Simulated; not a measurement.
## Alpha-Ga2Se3 ferroelectric layer bilayer (AB) in a perpendicular field

Aim: how the alpha-Ga2Se3 ferroelectric layer bilayer (AB) screens a field along its normal, and what the field does to its bands. A positive field points along +c.

Main program and level: unnamed code; plane-wave DFT, PBE-D3(BJ), built-in PAW.

## 1. Starting point

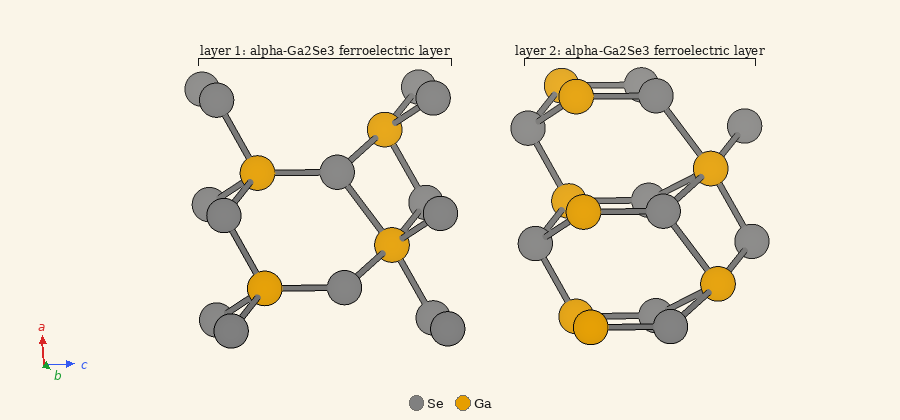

The starting structure, seen from the side, with the c axis across the page (selenium grey, gallium orange). 2×1×1 cells are drawn. Bonds to atoms that aren't drawn are left out. Some periodic images of atoms are drawn too.

The cell holds 10 atoms: 6 Se and 4 Ga. Cell: a = 3.840 Å, b = 3.840 Å, c = 63.440 Å, α = 90.0°, β = 90.0°, γ = 120.0°. Regions: layer 1: alpha-Ga2Se3 ferroelectric layer, 5 atoms (3 Se and 2 Ga); layer 2: alpha-Ga2Se3 ferroelectric layer, 5 atoms (3 Se and 2 Ga). Vacuum lies along c.

## 2. Relaxation

The starting cell is a guess, so the in-plane lattice and the atoms are relaxed first, with the slab cut off from its images along the normal.

input.yaml reads:

```yaml
crystal:
  lattice:
    - [3.84, 0.0, 0.0]
    - [-1.92, 3.3255375505, 0.0]
    - [0.0, 0.0, 63.4402968873]
  atoms:
    - { symbol: Se, position: [0.0, 0.0, 0.3720033032] }
    - { symbol: Ga, position: [0.3333333333, 0.6666666667, 0.3915416108] }
    - { symbol: Se, position: [0.3333333333, 0.6666666667, 0.4296877122] }
    - { symbol: Ga, position: [0.6666666667, 0.3333333333, 0.4558640149] }
    - { symbol: Se, position: [0.0, 0.0, 0.4755675796] }
    - { symbol: Se, position: [0.6666666667, 0.3333333333, 0.5244324204] }
    - { symbol: Ga, position: [0.0, 0.0, 0.543970728] }
    - { symbol: Se, position: [0.0, 0.0, 0.5821168294] }
    - { symbol: Ga, position: [0.3333333333, 0.6666666667, 0.608293132] }
    - { symbol: Se, position: [0.6666666667, 0.3333333333, 0.6279966968] }
  periodic: [true, true, false]
kpoints:
  mp_grid: { grid: [12, 12, 1] }
hamiltonian:
  xc: pbe
  dispersion: d3bj
scf:
  occupations: { method: fermi_dirac, width: 0.05 }
  convergence: { dr2_threshold: 1.0e-09 }
relax:
  f_tol: 0.004
  max_steps: 90
  cell: {}
output:
  write_potential: true
  write_density: true
  volumetric_format: npy
```

Started as:

```bash
$ dft run input.yaml --threads 4 --pin off --max-ram 8192MiB --backend cpu --events-out ev --progress --plain --runs-dir out
```

Numbers of over 12 decimals in the logs are rounded to 6 here.

The log of the run:

```text
Warning: relax.cell: scf.convergence.dr2_threshold = 1e-9 eV is looser than the 1.4523206452e-10 eV advised for a relaxation that steers and ends on the stress (1e-10 eV for each atom of the cell: 10, times the square of relax.cell.stress_2d_tol = 0.05 N/m over 26.2 Å (the atoms' height at the walk's start and 5 Å past either face), 1.905e-2 GPa, over a crystal's default 0.05). What an SCF threshold leaves in a stress goes as its square root, and in the free energy as the threshold itself, and one threshold admits the most on a small cell: [figures from the program's tests cut] Set scf.convergence.dr2_threshold to 1.4523206452e-10 eV or tighter. [rest of the remark cut]
Engine: dft, x86_64-unknown-linux-gnu
Pseudopotentials: kind: paw
Pseudopotential: Se, paw, valence charge 16, recommended cutoff 420 eV (normal), Se.paw
Pseudopotential: Ga, paw, valence charge 13, recommended cutoff 420 eV (normal), Ga.paw
Functional definition: PBE
  parameter kappa = 0.804
  parameter beta = 0.066725
  exchange = pbe_x(kappa = kappa, mu = beta*pi^2/3)
  correlation = pbe_c(beta = beta)
Crystal: 10 atoms, lattice volume = 810.137 Å³
Basis set: ecut = 420 eV, 15765 PW (Γ), exchange–correlation on 54×54×864 points (8 copies of the dense FFT grid, shifted against one another)
Bands: 89, of which v1, the nominal top of the filled ones, is band 74 counted from 1 (73 counted from 0)
Symmetry: 6 space group operations
Space group: P3m1 (ITA 156), of the structure as read, at distance tolerance 9.3e-5 Å
k-points: 19 of 144 (time reversal used)
Non-local potential: Se, projectors of the file, l = 0: 2, l = 1: 2, l = 2: 3, l = 3: 1
Non-local potential: Ga, projectors of the file, l = 0: 2, l = 1: 2, l = 2: 3, l = 3: 1
PAW form: soft (Blöchl's): semilocal exchange-correlation on the pseudo side does not see the compensation charge
PAW one-centre angular grid: Se, 590 points (default); XC on 64 Gauss nodes
PAW one-centre angular grid: Ga, 590 points (default); XC on 64 Gauss nodes
Initial density: superposition of atomic densities (neutral atoms: chi_scale 0, normalization atom), corrected by the library's trained network
Initial wavefunctions: pseudopotential atomic-orbital guess
Functional: x = pbe(κ = 0.804, μ = 0.219515), c = pbe(β = 0.066725)
SCF iter   1: F=—  HF=-47954.276633 eV  |F-HF|=—  |Δ(HF+E_count)|=         —  Δρ=1.40e-3  dr2=6.00e-1  ethr=1.77e-3  ⟨swp⟩=9.3  Hψ=7451  notcnv=0  defer=73
preconditioner: auto → Resta (q_TF=auto, 2.055 Å⁻¹)  ε∞=1.8  [insulator: Δε(μ)=0.741 eV  Ē_g=13.983 eV  σ=0.050 eV  W_gap=1.00  n_scr=142 (ndim 8)  ℏωp=12.2 eV  f_vac=0.692  D(μ)=0.00/eV (n_scr^D=0)  ε∞_Penn≈1.8  vacuum switching on, ρ_ref=1.4e-2 e/Å³]
SCF iter   2: F=—  HF=-47956.639737 eV  |F-HF|=—  |Δ(HF+E_count)|=    2.36e0  Δρ=2.27e-2  dr2=5.30e2  ethr=4.05e-4  ⟨swp⟩=4.2  Hψ=3001  notcnv=0  defer=142  recentre
preconditioner: auto → LDOS  [metal: Δε(μ)=0.054 eV  Ē_g=13.536 eV  σ=0.050 eV  W_gap=0.25  n_scr=142 (ndim 8)  ℏωp=12.2 eV  f_vac=0.692  D(μ)=5.45/eV (n_scr^D=22)  β→1.0]
SCF iter   3: F=—  HF=-47954.256141 eV  |F-HF|=—  |Δ(HF+E_count)|=    2.38e0  Δρ=9.90e-4  dr2=4.64e-1  ethr=4.05e-4  ⟨swp⟩=3.9  Hψ=2574  notcnv=0  defer=124
SCF iter   4: F=—  HF=-47954.243727 eV  |F-HF|=—  |Δ(HF+E_count)|=   1.24e-2  Δρ=7.21e-4  dr2=3.12e-1  ethr=3.13e-4  ⟨swp⟩=1.8  Hψ=2089  notcnv=0  defer=118
SCF iter   5: F=—  HF=-47954.236474 eV  |F-HF|=—  |Δ(HF+E_count)|=   7.25e-3  Δρ=5.87e-4  dr2=2.42e-1  ethr=2.11e-4  ⟨swp⟩=2.1  Hψ=1995  notcnv=0  defer=118
SCF iter   6: F=—  HF=-47954.231915 eV  |F-HF|=—  |Δ(HF+E_count)|=   4.56e-3  Δρ=4.77e-4  dr2=1.94e-1  ethr=1.63e-4  ⟨swp⟩=1.5  Hψ=1591  notcnv=0  defer=118
SCF iter   7: F=—  HF=-47954.228621 eV  |F-HF|=—  |Δ(HF+E_count)|=   3.29e-3  Δρ=4.03e-4  dr2=1.58e-1  ethr=1.31e-4  ⟨swp⟩=1.1  Hψ=1723  notcnv=0  defer=127
SCF iter   8: F=—  HF=-47954.225279 eV  |F-HF|=—  |Δ(HF+E_count)|=   3.34e-3  Δρ=3.67e-4  dr2=1.32e-1  ethr=1.06e-4  ⟨swp⟩=1.1  Hψ=1676  notcnv=0  defer=136
SCF iter   9: F=—  HF=-47954.222756 eV  |F-HF|=—  |Δ(HF+E_count)|=   2.52e-3  Δρ=3.32e-4  dr2=1.13e-1  ethr=8.93e-5  ⟨swp⟩=1.1  Hψ=1678  notcnv=0  defer=144
SCF iter  10: F=—  HF=-47954.220453 eV  |F-HF|=—  |Δ(HF+E_count)|=   2.30e-3  Δρ=3.16e-4  dr2=8.81e-2  ethr=7.61e-5  ⟨swp⟩=1.1  Hψ=1560  notcnv=0  defer=144
SCF iter  11: F=—  HF=-47954.213520 eV  |F-HF|=—  |Δ(HF+E_count)|=   6.93e-3  Δρ=4.13e-4  dr2=2.35e-2  ethr=5.95e-5  ⟨swp⟩=2.1  Hψ=1732  notcnv=0  defer=144
SCF iter  12: F=—  HF=-47954.210465 eV  |F-HF|=—  |Δ(HF+E_count)|=   3.06e-3  Δρ=2.13e-4  dr2=5.45e-3  ethr=1.59e-5  ⟨swp⟩=2.3  Hψ=2200  notcnv=0  defer=149
SCF iter  13: F=—  HF=-47954.210058 eV  |F-HF|=—  |Δ(HF+E_count)|=   4.07e-4  Δρ=1.01e-4  dr2=2.68e-4  ethr=3.68e-6  ⟨swp⟩=2.3  Hψ=1745  notcnv=0  defer=149
SCF iter  14: F=—  HF=-47954.210073 eV  |F-HF|=—  |Δ(HF+E_count)|=   1.54e-5  Δρ=8.88e-5  dr2=2.90e-4  ethr=1.81e-7  ⟨swp⟩=2.7  Hψ=2589  notcnv=0  defer=149
SCF iter  15: F=—  HF=-47954.210055 eV  |F-HF|=—  |Δ(HF+E_count)|=   1.79e-5  Δρ=5.04e-5  dr2=1.24e-4  ethr=1.81e-7  ⟨swp⟩=2.1  Hψ=1783  notcnv=0  defer=149
SCF iter  16: F=—  HF=-47954.210047 eV  |F-HF|=—  |Δ(HF+E_count)|=   8.24e-6  Δρ=2.55e-5  dr2=4.10e-5  ethr=8.36e-8  ⟨swp⟩=2.5  Hψ=1862  notcnv=0  defer=149
SCF iter  17: F=—  HF=-47954.210089 eV  |F-HF|=—  |Δ(HF+E_count)|=   4.23e-5  Δρ=6.38e-6  dr2=1.04e-5  ethr=2.77e-8  ⟨swp⟩=2.7  Hψ=1944  notcnv=0  defer=149
SCF iter  18: F=—  HF=-47954.210232 eV  |F-HF|=—  |Δ(HF+E_count)|=   1.43e-4  Δρ=2.66e-6  dr2=1.43e-7  ethr=7.02e-9  ⟨swp⟩=2.3  Hψ=2009  notcnv=0  defer=149
SCF iter  19: F=—  HF=-47954.210232 eV  |F-HF|=—  |Δ(HF+E_count)|=   6.33e-8  Δρ=1.26e-6  dr2=4.83e-8  ethr=9.68e-11  ⟨swp⟩=3.0  Hψ=2612  notcnv=0  defer=149
SCF iter  20: F=—  HF=-47954.210232 eV  |F-HF|=—  |Δ(HF+E_count)|=   1.02e-8  Δρ=5.26e-7  dr2=1.32e-9  ethr=3.26e-11  ⟨swp⟩=2.2  Hψ=1934  notcnv=0  defer=149
SCF iter  21: F=-47954.210232 eV  HF=-47954.210232 eV  |F-HF|=4.75e-9  |Δ(HF+E_count)|=   7.68e-9  Δρ=2.13e-7  dr2=5.25e-10  ethr=1.00e-12  ⟨swp⟩=9.5  Hψ=10980  notcnv=0
SCF 1 converged in 21 iterations: F = -47954.210232 eV  dr2 = 5.25e-10
  greatest PAW one-centre occupation: 1.000 electrons in one spin orbital (limit 2), on the Se atom at site 4 (counted from 0), in its partial waves of l = 2
relax step   1: F+E_penalty+E_count = -47954.21023215 eV  Δ(F+E_penalty+E_count) = +0.000e0 eV  max|allowed force component| = 8.088e-1 eV/Å  Δτ_max = 0.0000 Å  P = -5.065 N/m  Ω = 810.137 Å³  fix = [c, alpha, beta]  reactions: c +0.000 N/m  (21 SCF iters, accepted)
Crystal: 10 atoms, lattice volume = 799.495 Å³
[...]
SCF iter  12: F=-47954.429760 eV  HF=-47954.429760 eV  |F-HF|=1.40e-9  |Δ(HF+E_count)|=   5.86e-9  Δρ=1.11e-7  dr2=1.99e-10  ethr=1.00e-12  ⟨swp⟩=9.9  Hψ=10733  notcnv=0
SCF 3 converged in 12 iterations: F = -47954.429760 eV  dr2 = 1.99e-10
relax step   3: F+E_penalty+E_count = -47954.42975985 eV  Δ(F+E_penalty+E_count) = -4.862e-2 eV  max|allowed force component| = 1.604e-1 eV/Å  Δτ_max = 0.1692 Å  P = -0.190 N/m  Ω = 790.694 Å³  energy of the carried Pulay correction = +9.747e-4 eV  fix = [c, alpha, beta]  reactions: c -0.000 N/m  (12 SCF iters, accepted)
[...]
relax step   4: F+E_penalty+E_count = -47954.43192721 eV  Δ(F+E_penalty+E_count) = -2.167e-3 eV  max|allowed force component| = 8.504e-2 eV/Å  Δτ_max = 0.0125 Å  P = -0.126 N/m  Ω = 790.382 Å³  energy of the carried Pulay correction = +9.905e-4 eV  fix = [c, alpha, beta]  reactions: c -0.000 N/m  (9 SCF iters, accepted)
[...]
relax step   5: F+E_penalty+E_count = -47954.43271427 eV  Δ(F+E_penalty+E_count) = -7.871e-4 eV  max|allowed force component| = 4.080e-3 eV/Å  Δτ_max = 0.0057 Å  P = -0.016 N/m  Ω = 789.635 Å³  energy of the carried Pulay correction = +1.029e-3 eV  fix = [c, alpha, beta]  reactions: c -0.000 N/m  (10 SCF iters, accepted)
[...]
relax step   6: F+E_penalty+E_count = -47954.43272309 eV  Δ(F+E_penalty+E_count) = -8.815e-6 eV  max|allowed force component| = 3.423e-4 eV/Å  Δτ_max = 0.0011 Å  P = +0.001 N/m  Ω = 789.524 Å³  energy of the carried Pulay correction = +1.034e-3 eV  fix = [c, alpha, beta]  reactions: c +0.000 N/m  (7 SCF iters, accepted)
Initial wavefunctions: pseudopotential atomic-orbital guess (no wavefunctions were taken with the density)
iter 1 solved again at ethr=3.10e-7 eV; its pass at ethr=3.10e-3 eV (dr2=4.59e-4 eV) is discarded
SCF iter   1: F=—  HF=-47954.431487 eV  |F-HF|=—  |Δ(HF+E_count)|=         —  Δρ=1.34e-5  dr2=4.34e-7  ethr=3.10e-7  ⟨swp⟩=5.2  Hψ=14394  notcnv=0
eigensolver tolerance schedule: the retry pair's looser diagonalisation over-reported the residual by 1056.45 of it (diagonalisation noise at 0.12 of the residual, at the tolerance the schedule requests for it); recorded, not acted on — ethr = c·dr2/N_el stays at c = 1.0e-1
preconditioner: auto → LDOS  [insulator: Δε(μ)=0.166 eV  Ē_g=14.132 eV  σ=0.050 eV  W_gap=0.62  n_scr=130 (ndim 8)  ℏωp=12.4 eV  f_vac=0.698  D(μ)=0.39/eV (n_scr^D=6)  ε∞_Penn≈1.8  β→1.0]
SCF iter   2: F=—  HF=-47954.431626 eV  |F-HF|=—  |Δ(HF+E_count)|=   1.39e-4  Δρ=1.37e-5  dr2=7.34e-7  ethr=2.94e-10  ⟨swp⟩=4.2  Hψ=5257  notcnv=0
SCF iter   3: F=—  HF=-47954.431625 eV  |F-HF|=—  |Δ(HF+E_count)|=   9.33e-7  Δρ=5.06e-6  dr2=1.79e-7  ethr=2.94e-10  ⟨swp⟩=2.9  Hψ=3382  notcnv=0
SCF iter   4: F=—  HF=-47954.431625 eV  |F-HF|=—  |Δ(HF+E_count)|=   1.82e-7  Δρ=1.08e-6  dr2=1.62e-8  ethr=1.21e-10  ⟨swp⟩=2.9  Hψ=3059  notcnv=0
SCF iter   5: F=—  HF=-47954.431625 eV  |F-HF|=—  |Δ(HF+E_count)|=   8.88e-9  Δρ=2.60e-7  dr2=4.40e-9  ethr=1.10e-11  ⟨swp⟩=2.5  Hψ=3371  notcnv=0
SCF iter   6: F=-47954.431625 eV  HF=-47954.431625 eV  |F-HF|=1.14e-9  |Δ(HF+E_count)|=  4.58e-10  Δρ=1.19e-7  dr2=8.11e-10  ethr=1.00e-12  ⟨swp⟩=13.0  Hψ=13987  notcnv=0
SCF 7 converged in 6 iterations: F = -47954.431625 eV  dr2 = 8.11e-10
relax step   7: F+E_penalty+E_count = -47954.43162504 eV  Δ(F+E_penalty+E_count) = +1.098e-3 eV  max|allowed force component| = 3.567e-4 eV/Å  Δτ_max = 0.0000 Å  P = +0.006 N/m  Ω = 789.524 Å³  fix = [c, alpha, beta]  reactions: c +0.000 N/m  stress off target by 5.77e-3 N/m on what of the cell is left free  SCF on the basis re-selected at this cell (its energy is not comparable with the rows above)  (6 SCF iters)
basis re-selected at this cell: Δ(F+E_penalty+E_count) = +1.098e-3 eV, ΔP = +0.005 N/m vs the last step (what re-selecting the basis moved, of the pressure what is left beyond the Pulay correction that the steps carried, after the strain that the cell walked since its last selection, with what the two solves' SCF thresholds leave and, on support functions, any second-order correction that the steps lacked; it is no m [...]
WARN: The output density's exchange-correlation potential varies sharply where the density is thin. Do not read a vacuum level from v_tot or v_xc, or from such a field of the output density. On a cell that repeats whose density bears no net charge and no dipole along the vacuum's axis use v_es (v_loc + v_h of the components); under efield.dipole_correction with no amplitude use v_es + v_field, which holds any externa [...]
SCF converged after 6 iterations
Free energy (F): -47954.431625 eV
Harris-Foulkes:  -47954.431625 eV  (|F-HF|=1.14e-9)
Internal energy: -47954.427714 eV  (E = F + TS)
E sigma→0 (E₀):  -47954.429669 eV
Entropy (-TS):   -0.003911 eV (-0.391 meV/atom)
Fermi energy:    -4.864449 eV
--- Per-component energies (eV) ---
  E_band       = -4489.116990
  E_kinetic    = 1173.247634
  E_local      = -1571709.470817  (includes V_loc(G=0)·N_el)
  E_nonlocal   = -1868.184420
  E_hartree    = 784540.140393
  E_xc         = -899.152900
  E_vxc        = -818.058580  (∫ρ·V_xc dr)
  E_paw        = -19432.230463  (= ΣΔE_a)
  E_vpaw       = -346.910913  (= ΣTr[D̂ρ^β])
  E_aug_tail   = -0.004039  (compensation charges beyond the density's cutoff)
  E_ewald      = 760244.100506
  E_disp       = -2.873607  (pairwise vdW)
  E_smearing   = -0.003911  (= −TS)
  E_closure    = -0.000000  (closes the sum)
  Σ components = -47954.431625   (vs F -47954.431625, Δ=0.00e0)
--- Forces (eV/Å), atoms counted from 1 ---
  atom   1  Se    -0.00000000    -0.00000000     0.00019824
  atom   2  Ga     0.00000000     0.00000000    -0.00024935
  atom   3  Se    -0.00000000    -0.00000000     0.00035671
  atom   4  Ga     0.00000000     0.00000000    -0.00030414
  atom   5  Se     0.00000000     0.00000000     0.00007124
  atom   6  Se     0.00000000    -0.00000000    -0.00025273
  atom   7  Ga     0.00000000     0.00000000     0.00002503
  atom   8  Se     0.00000000    -0.00000000     0.00019506
  atom   9  Ga     0.00000000     0.00000000     0.00000928
  atom  10  Se     0.00000000     0.00000000    -0.00004896
  max |Σ_I F_I| component: 3.84e-7 eV/Å
--- 2D stress c σ (N/m, compression-positive) ---
        0.005770      -0.000000       0.000000
       -0.000000       0.005770       0.000000
        0.000000       0.000000       0.000000
  P = ½ c Tr σ = 0.0058 N/m
--- Band table (eV; the first three rows and the last of 19) ---
  k-point 0: bands = [... 70 lower, -5.3290, -5.3290, -5.1947, -5.1947, -4.8243, -4.0642, -3.3705, -2.9340, ... 11 higher]
  k-point 1: bands = [... 70 lower, -5.9453, -5.6358, -5.4104, -5.0358, -4.3699, -3.5798, -3.1023, -2.5225, ... 11 higher]
  k-point 2: bands = [... 70 lower, -6.0692, -5.9081, -5.9048, -4.9902, -3.8803, -3.1591, -2.9373, -2.2522, ... 11 higher]
  k-point 18: bands = [... 70 lower, -7.4638, -7.0693, -6.4585, -5.5389, -3.9038, -3.4176, -3.0140, -2.4317, ... 11 higher]
  the weakly bound empty levels are not read free of the cell's end (no_gap_told)
--- Relaxed structure (6 steps of the walk, 6 accepted, 1 SCFs on fresh bases) ---
  F+E_penalty+E_count = -47954.43162504 eV   max|allowed force component| = 3.567e-4 eV/Å   (the final SCF, on the basis selected at the relaxed cell)
  cell:  # Å, volume = 789.5239 Å³
    - [3.790834, 0, 0]
    - [-1.895417, 3.282958, 0]
    - [0, 0, 63.4402968873]
  atoms:
    - { symbol: Se, position: [0, 0, 0.375891] }
    - { symbol: Ga, position: [0.333333, 0.666667, 0.394060] }
    - { symbol: Se, position: [0.333333, 0.666667, 0.431006] }
    - { symbol: Ga, position: [0.666667, 0.333333, 0.455985] }
    - { symbol: Se, position: [0, 0, 0.475762] }
    - { symbol: Se, position: [0.666667, 0.333333, 0.525133] }
    - { symbol: Ga, position: [0, 0, 0.543215] }
    - { symbol: Se, position: [0, 0, 0.580172] }
    - { symbol: Ga, position: [0.333333, 0.666667, 0.605220] }
    - { symbol: Se, position: [0.666667, 0.333333, 0.625030] }
```

Run time: 9 min. Hardware: 4 threads of Intel Xeon at 2.50GHz (Skylake/Cascade Lake), shared host; peak memory 2.3 GiB.

Step by step:

```
step  energy less that of the first step (eV)  largest force component (eV/Å)  volume (Å³)
   1                                   0.0000                          0.8088       810.14
   2                                  -0.1709                          0.4500       799.49
   3                                  -0.2195                          0.1604       790.69
   4                                  -0.2217                          0.0850       790.38
   5                                  -0.2225                          0.0041       789.63
   6                                  -0.2225                          0.0003       789.52
  7*                                  -0.2214                          0.0004       789.52
```

Relaxation steps marked * repeat the geometry before them on a plane-wave basis chosen anew for their cell, so energy and pressure can jump there.

Forces are held to the 6 operations that the run works with; a distortion that breaks them can't arise in this run.

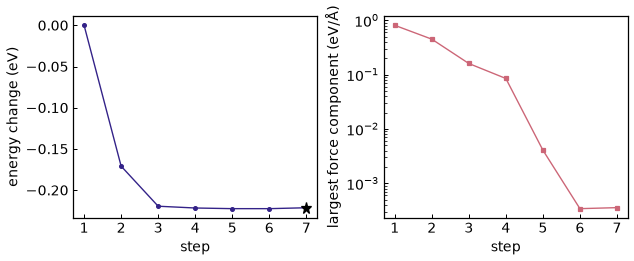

Energy and largest force along the relaxation. Stars mark steps on a basis chosen anew.

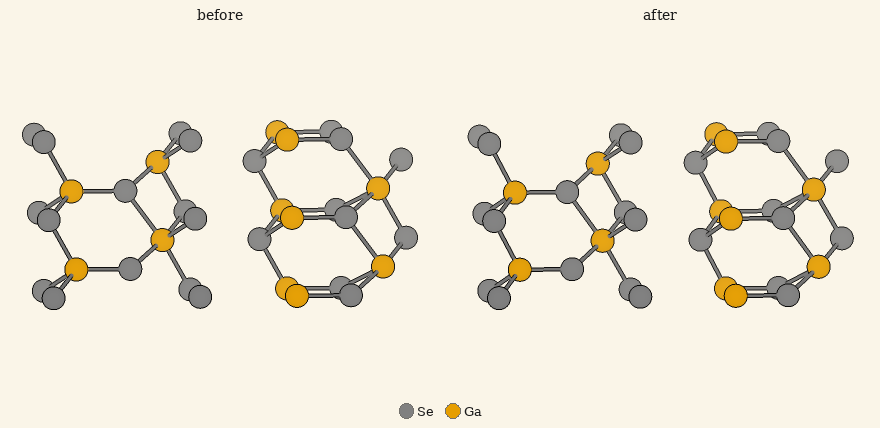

The structure before and after the relaxation, drawn at the same scale. Bonds to atoms that aren't drawn are left out.

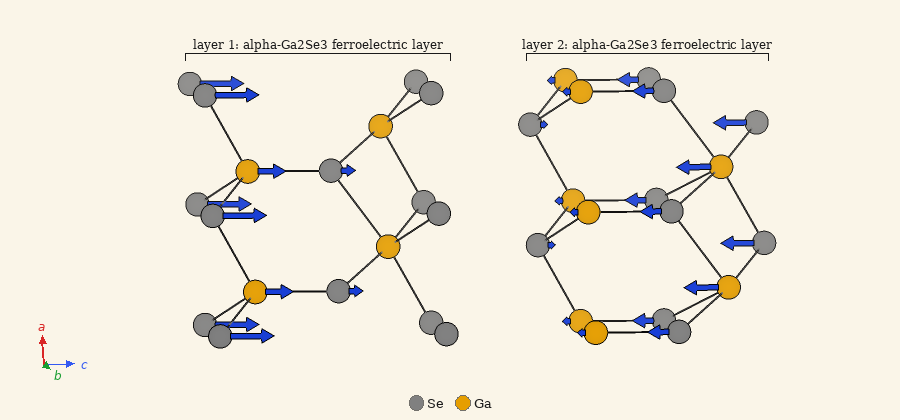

Displacements in the relaxation, exaggerated, measured against the changing cell; the longest in the cell stands for 0.25 Å. Bonds to atoms that aren't drawn are left out. 2×1×1 cells are drawn. Some periodic images of atoms are drawn too.

| cell as run | before | after | change |
| --- | --- | --- | --- |
| a (Å) | 3.840 | 3.791 | -1.3 % |
| b (Å) | 3.840 | 3.791 | -1.3 % |

The atoms that moved most (Å, along periodic axes as changes of fractional coordinates times the final cell, across vacuum about the mean position):

```
atom     dx     dy      dz  length
 Se1  0.000  0.000   0.247   0.247
 Ga9  0.000  0.000  -0.195   0.195
Se10  0.000  0.000  -0.188   0.188
 Ga2  0.000  0.000   0.160   0.160
 Se8  0.000  0.000  -0.123   0.123
 Se3  0.000  0.000   0.084   0.084
 Ga7  0.000  0.000  -0.048   0.048
 Se6  0.000  0.000   0.044   0.044
```

Numbers from this step:

```yaml
energy_at_zero_smearing: -47954.4297 eV
```

The lattice constant a goes from 3.840 to 3.791 Å.

(Continued in part 2 of 2.)

[Logs are printed without paths, hosts, clocks, repeated set-up lines and the standing remarks that a program may print on its own settings, such as how far it seeks lower states.]

[Hosts, paths, dates, database ids (printed as entryN), source tags and the programs' standing remarks are cut or masked in the printed files.]

[Maps of the electrostatic potential energy from the program leave out the sawtooth potential of an applied field or a dipole correction, so their vacuum need not be flat; planar profiles and work functions include it.]
